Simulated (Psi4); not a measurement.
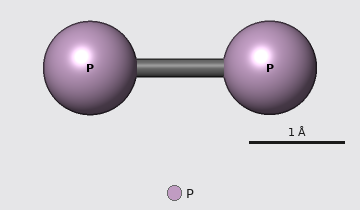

**Figure 1.** The input geometry (ball-and-stick view, seen on its broad side). Bond lengths as drawn: P–P 1.89 Å.

# Field calculation of P2

P2 (diphosphorus), computed with FNO-MP3/6-311+G**, RHF, in an applied electric field (Psi4 1.11).

## The input (p2.inp)
```
memory 1600 MB

molecule molecule1 {
  0 1
  P
  P 1 R2

  R2 = 1.8934
  symmetry c1
  no_reorient
  no_com
}

set {
  reference      rhf
  scf_type       disk_df
  perturb_h      true
  perturb_with   dipole
  perturb_dipole [-0.0, -0.01, -0.0]
  mp_type        conv
}

e, wfn = energy('fno-mp3/6-311+G**', return_wfn=True)
```

Machine: 1 thread of Intel Xeon @ 2.50GHz (Skylake/Cascade Lake), 12 GiB of memory available, shared host.

Command:
```bash
psi4 -n 1 p2.inp p2.out
```

## Output
```
Psi4 1.11 release

   => Loading Basis Set <=

    Name: 6-311+G**
    Role: ORBITAL
    Keyword: BASIS

         ---------------------------------------------------------
                                   SCF
                              RHF Reference
                        1 Threads,   1525 MiB Core
         ---------------------------------------------------------

  ==> Geometry <==

    Molecular point group: c1
    Full point group: D_inf_h

    Geometry (in Angstrom), charge = 0, multiplicity = 1:

       Center              X                  Y                   Z               Mass
    ------------   -----------------  -----------------  -----------------  -----------------
         P            0.000000000000     0.000000000000    -0.946700000000    30.973761998420
         P            0.000000000000     0.000000000000     0.946700000000    30.973761998420

  Running in c1 symmetry.

  Rotational constants: A = ************  B =      0.30363  C =      0.30363 [cm^-1]
  Rotational constants: A = ************  B =   9102.66359  C =   9102.66359 [MHz]
  Nuclear repulsion =   62.884162036944126

  Charge       = 0
  Multiplicity = 1
  Electrons    = 30
  Nalpha       = 15
  Nbeta        = 15

  ==> Algorithm <==

  SCF Algorithm Type is DISK_DF.
  DIIS enabled.
  MOM disabled.
  Fractional occupation disabled.
  Guess Type is SAD.
  Energy threshold   = 1.00e-08
  Density threshold  = 1.00e-08
  Integral threshold = 1.00e-12

  ==> Primary Basis <==

  Basis Set: 6-311+G**
    Blend: 6-311+G**
    Number of shells: 28
    Number of basis functions: 60
    Number of Cartesian functions: 62
    Spherical Harmonics?: true
    Max angular momentum: 2

   => Loading Basis Set <=

    Name: (6-311+G** AUX)
    Role: JKFIT
    Keyword: DF_BASIS_SCF

  ==> Integral Setup <==

  ==> DiskDFJK: Density-Fitted J/K Matrices <==

    J tasked:                  Yes
    K tasked:                  Yes
    wK tasked:                  No
    Integrals threads:           1
    Memory [MiB]:             1144
    Algorithm:                Core
    Integral Cache:           NONE
    Schwarz Cutoff:          1E-12
    Fitting Condition:       1E-10

   => Auxiliary Basis Set <=

  Basis Set: (6-311+G** AUX)
    Blend: HEAVY-AUG-CC-PVTZ-JKFIT
    Number of shells: 84
    Number of basis functions: 292
    Number of Cartesian functions: 360
    Spherical Harmonics?: true
    Max angular momentum: 4

  Perturbing V by -0.010000 mu(y).
  Minimum eigenvalue in the overlap matrix is 8.6486702915E-04.
  Reciprocal condition number of the overlap matrix is 1.8384393016E-04.
    Using symmetric orthogonalization.

  ==> Pre-Iterations <==

  SCF Guess: Superposition of Atomic Densities via on-the-fly atomic UHF (no occupation information).

   -------------------------
    Irrep   Nso     Nmo
   -------------------------
     A         60      60
   -------------------------
    Total      60      60
   -------------------------

  ==> Iterations <==

                           Total Energy        Delta E     RMS |[F,P]|

   @DF-RHF iter SAD:  -680.83102793282524   -6.80831e+02   0.00000e+00
   @DF-RHF iter   1:  -681.45474375797437   -6.23716e-01   4.28387e-03 ADIIS/DIIS
   @DF-RHF iter   2:  -681.46333891956647   -8.59516e-03   1.09035e-03 ADIIS/DIIS
   @DF-RHF iter   3:  -681.46395813788581   -6.19218e-04   1.12958e-04 ADIIS/DIIS
   @DF-RHF iter   4:  -681.46402245854495   -6.43207e-05   2.30502e-05 DIIS
   @DF-RHF iter   5:  -681.46402517635920   -2.71781e-06   6.66297e-06 DIIS
   @DF-RHF iter   6:  -681.46402550178095   -3.25422e-07   1.40778e-06 DIIS
   @DF-RHF iter   7:  -681.46402551617678   -1.43958e-08   2.75140e-07 DIIS
   @DF-RHF iter   8:  -681.46402551657536   -3.98586e-10   4.27860e-08 DIIS
   @DF-RHF iter   9:  -681.46402551658934   -1.39835e-11   9.74991e-09 DIIS
  Energy and wave function converged.

  ==> Post-Iterations <==

    Orbital Energies [Eh]
    ---------------------

    Doubly Occupied:

       1A    -79.979699     2A    -79.979693     3A     -7.523327
       4A     -7.522646     5A     -5.416422     6A     -5.414200
       7A     -5.414199     8A     -5.414094     9A     -5.413933
      10A     -5.413919    11A     -0.914703    12A     -0.611075
      13A     -0.412944    14A     -0.375257    15A     -0.374884

    Virtual:

      16A      0.007492    17A      0.010268    18A      0.047850
      19A      0.056350    20A      0.081990    21A      0.095340
      22A      0.115355    23A      0.119010    24A      0.122128
      25A      0.174634    26A      0.215785    27A      0.331282
      28A      0.393230    29A      0.393255    30A      0.446080
      31A      0.448125    32A      0.474788    33A      0.626851
      34A      0.735232    35A      0.735257    36A      0.829603
      37A      0.851016    38A      0.851016    39A      0.960044
      40A      0.964104    41A      0.964104    42A      1.193898
      43A      1.193921    44A      1.597173    45A      1.817813
      46A      1.817815    47A      1.862677    48A      1.862683
      49A      1.882650    50A      1.974742    51A      7.139652
      52A      7.516021    53A     14.771008    54A     14.771020
      55A     14.794025    56A     14.794036    57A     14.815421
      58A     14.861860    59A    165.740486    60A    166.152901

    Final Occupation by Irrep:
              A
    DOCC [    15 ]
    NA   [    15 ]
    NB   [    15 ]

  @DF-RHF Final Energy:  -681.46402551658934

   => Energetics <=

    Nuclear Repulsion Energy =             62.8841620369441259
    One-Electron Energy =               -1068.3343847348874078
    Two-Electron Energy =                 323.9861971813540436
    Total Energy =                       -681.4640255165893450

Computation Completed

Properties will be evaluated at   0.000000,   0.000000,   0.000000 [a0]

Properties computed using the SCF density matrix

 Multipole Moments:

 ------------------------------------------------------------------------------------
     Multipole            Electronic (a.u.)      Nuclear  (a.u.)        Total (a.u.)
 ------------------------------------------------------------------------------------

 L = 1.  Multiply by 2.5417464519 to convert [e a0] to [Debye]
 Dipole X            :          0.0000000            0.0000000            0.0000000
 Dipole Y            :          0.2711610            0.0000000            0.2711610
 Dipole Z            :          0.0000000            0.0000000            0.0000000
 Magnitude           :                                                    0.2711610

 ------------------------------------------------------------------------------------

	total time  =          1 seconds =       0.02 minutes
 MINTS: Wrapper to libmints.

   Calculation information:
      Number of threads:                 1
      Number of atoms:                   2
      Number of AO shells:              28
      Number of SO shells:              28
      Number of primitives:             50
      Number of atomic orbitals:        62
      Number of basis functions:        60

      Number of irreps:                  1
      Integral cutoff                 1.00e-12
      Number of functions per irrep: [  60 ]

 OEINTS: Overlap, kinetic, potential, dipole, and quadrupole integrals
         stored in file 35.

      Computing two-electron integrals...done
      Computed 384677 non-zero two-electron integrals.
        Stored in file 33.

        *******************************************************
        *                                                     *
        *               Frozen Natural Orbitals               *
        *                                                     *
        *******************************************************

        ==> Transform (OV|OV) integrals <==

	Presorting SO-basis two-electron integrals.
	Sorting File: SO Ints (nn|nn) nbuckets = 1
	Constructing frozen core operators
	Starting first half-transformation.
	Sorting half-transformed integrals.
	First half integral transformation complete.
	Starting second half-transformation.
	Two-electron integral transformation complete.

        ==> Build MP2 amplitudes, OPDM, and NOs <==

        OS MP2 correlation energy:            -0.349806685905
        SS MP2 correlation energy:            -0.124593980122
        MP2 correlation energy:               -0.474400666027
      * MP2 total energy:                   -681.938426182617

        Cutoff for significant NO occupancy: 1.000e-06

        No. virtuals per irrep (original):  [  45 ]
        No. virtuals per irrep (truncated): [  45 ]

        Retaining 45 of 45 virtual orbitals.

	total time  =          0 seconds =       0.00 minutes

        ==> Transform all two-electron integrals <==

	Presorting SO-basis two-electron integrals.
	Sorting File: SO Ints (nn|nn) nbuckets = 1
	Constructing frozen core operators
	Starting first half-transformation.
	Sorting half-transformed integrals.
	First half integral transformation complete.
	Starting second half-transformation.
	Two-electron integral transformation complete.

	total time  =          1 seconds =       0.02 minutes

        **********************************************************
        *                                                        *
        *                   CCSD Integral Sort                   *
        *                                                        *
        **********************************************************

        CC integral sort will use                     49.04 mb

        Number of (ab|cd) temporary files:                2
        Number of (ab|ci) temporary files:                3
        Starting temporary file number:                 270

        Initial sort........done.

        Sort (IJ|KL)........done.
        Sort (IJ|KA) 1/2....done.
        Sort (IJ|KA) 2/2....done.
        Sort (IA|JB)........done.
        Sort (IJ|AB)........done.
        Sort (IA|BC) 1/3....done.
        Sort (IA|BC) 2/3....done.
        Sort (IA|BC) 3/3....done.
        Sort (AB|CD) 1/2....done.
        Sort (AB|CD) 2/2....done.

	total time  =          0 seconds =       0.00 minutes

        *****************************************************
        *                                                   *
        *                        MP3                        *
        *                                                   *
        *****************************************************

  ==> Input parameters <==

        Freeze core orbitals?                  no
        Use frozen natural orbitals?          yes
        r_convergence:                  1.000e-07
        e_convergence:                  1.000e-06
        Number of DIIS vectors:                 8
        Number of frozen core orbitals:         0
        Number of active occupied orbitals:    15
        Number of active virtual orbitals:     45
        Number of frozen virtual orbitals:      0

  ==> Memory <==

        available memory =                           1525.88 mb
        minimum memory requirements for QCISD =        10.48 mb
        (T) algorithm:                                  8.24 mb (low-memory)
        memory requirements for QCISD(T) =              8.24 mb

  ==> Define tiling <==

        v(ab,cd) diagrams will be evaluated in   1 blocks.
        v(ab,ci) diagrams will be evaluated in   1 blocks over ov2.
        v(ab,ci) diagrams will be evaluated in   1 blocks over ov.

  Allocate cpu memory (    20.91 mb).....done.
  Initialize cpu memory..................done.

  ==>   MP3   <==

        1st-order doubles amplitudes...............done.
        MP2 energy.................................done.
        MP3 energy.................................done.

        OS MP2 FNO correction:               -0.000000000000
        SS MP2 FNO correction:               -0.000000000000
        MP2 FNO correction:                  -0.000000000000

        OS MP2 correlation energy:            -0.349806685905
        SS MP2 correlation energy:            -0.124593980122
        MP2 correlation energy:               -0.474400666027
      * MP2 total energy:                   -681.938426182617

        OS MP2.5 correlation energy:          -0.358305981310
        SS MP2.5 correlation energy:          -0.120169023885
        MP2.5 correlation energy:             -0.478475005195
      * MP2.5 total energy:                 -681.942500521784

        OS MP3 correlation energy:            -0.366805276715
        SS MP3 correlation energy:            -0.115744067648
        MP3 correlation energy:               -0.482549344363
      * MP3 total energy:                   -681.946574860952

	total time  =          1 seconds =       0.02 minutes

        ==> Resort (ov|vv) integrals for low-memory (T) computation <==

	total time  =          0 seconds =       0.00 minutes

    Psi4 run time: 0:00:03.48
```

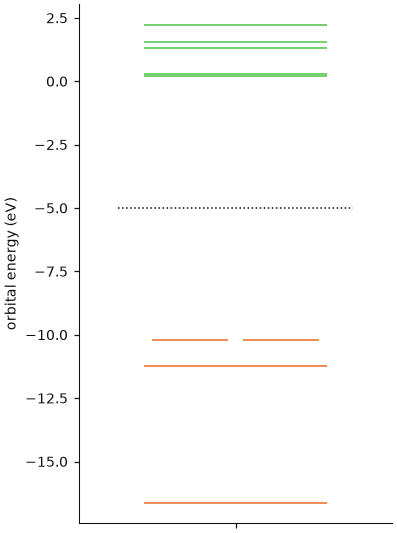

**Figure 2.** Orbital energies near the frontier (SCF reference); the dotted line parts filled from empty levels, and levels within 0.02 eV of each other stand side by side. Highest filled −10.20 eV, lowest empty 0.20 eV, 10.40 eV apart.

## Results in brief

| quantity | value |
| --- | --- |
| outcome | converged |
| total energy | −681.946575 hartree |
| SCF energy | −681.464026 hartree |
| MP2 energy | −681.938426 hartree |
| correlation energy | −0.482549 hartree |
| basis functions | 60 |
| HOMO of the SCF reference | −10.20 eV |
| LUMO of the SCF reference | 0.20 eV |
| wall time | 5.7 s |
| peak memory | 0.32 GiB |
